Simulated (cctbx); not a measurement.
# Structure factors of MgH₂: free atoms against the crystal

MgH₂, tetragonal, space group P4₂/mnm (No. 136); a = 4.537 Å and c = 2.993 Å. Static structure factors of the conventional cell, from a PBE density from GPAW (a 550 eV cutoff and 5 × 5 × 8 k-points), are set against those of free spherical atoms at the same places. The geometry is the one relaxed with PBE. The right panel gives the relative changes of the structure factors for X-rays and for electrons, without the weakest reflections.

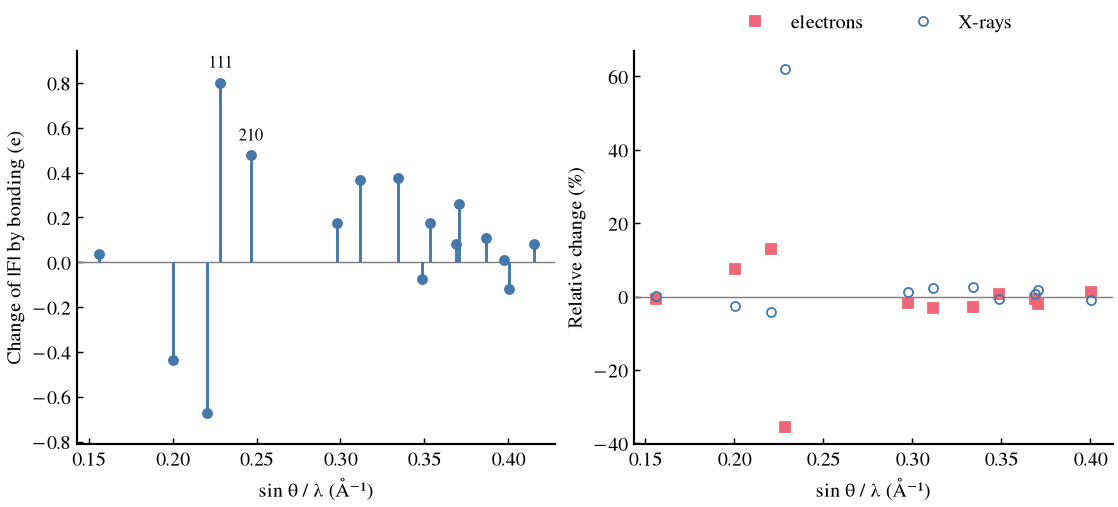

Among the reflections shown the largest change is on 111: |F| goes from 1.29 to 2.09 e, a change of +62.0 %.

| reflection | d (Å) | free atoms (e) | crystal (e) | change (e) |
| --- | --- | --- | --- | --- |
| 110 | 3.208 | 19.09 | 19.13 | 0.038 |
| 101 | 2.498 | 16.87 | 16.43 | −0.436 |
| 200 | 2.269 | 15.69 | 15.02 | −0.672 |
| 111 | 2.189 | 1.29 | 2.09 | 0.802 |
| 210 | 2.029 | 0.76 | 1.24 | 0.477 |
| 211 | 1.680 | 15.13 | 15.30 | 0.174 |
| 220 | 1.604 | 15.04 | 15.41 | 0.368 |
| 002 | 1.497 | 14.69 | 15.07 | 0.378 |

Unless a measurement is named, the values are calculated.

Wall times in the study that this comes from, which may hold more runs than are used here (MgH2), on shared hosts:

| program | run | level | atoms | k-mesh | cutoff | hardware | wall time |
| --- | --- | --- | --- | --- | --- | --- | --- |
| GPAW | SCF and density | PBE | 6 | 8×5×5 | 550 eV | 4 MPI ranks of Arm Neoverse V2 | 7.8 s |
| cctbx | structure factors | – | – | – | – | 1 thread of Arm Neoverse V2 | 0.71 s |

Each time is that of one step. Some steps read the files of earlier runs, which need not all be listed here.
